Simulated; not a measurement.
# The band structure of MoSi₂P₄ bilayer

MoSi₂P₄ bilayer, with a = 3.380 Å in the plane. The bands below were calculated with the PBEsol functional (a plane-wave cutoff of 420 eV and 18 × 18 × 1 k-points). Zero is the top of the valence band.

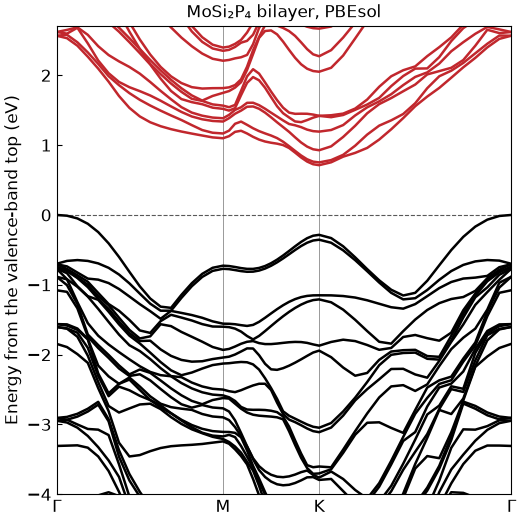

**Where on the path does the valence band peak?** At Γ.

**Where does the lowest empty state lie?** At K.

**Is the gap on this path direct, and how large is it?** Indirect, 0.71 eV; the smallest vertical gap is 1.00 eV.

Gaps from PBEsol tend to fall short of measured ones, often by a third or more. Spin–orbit coupling isn't included.

Run time: 40 s on 8 threads of AMD EPYC 7B13 (Zen 3), shared host (SCF, bands and DOS, PBEsol-D3(BJ), Si2MoP4, 14 atoms, k-mesh 18×18×1, cutoff 420 eV).
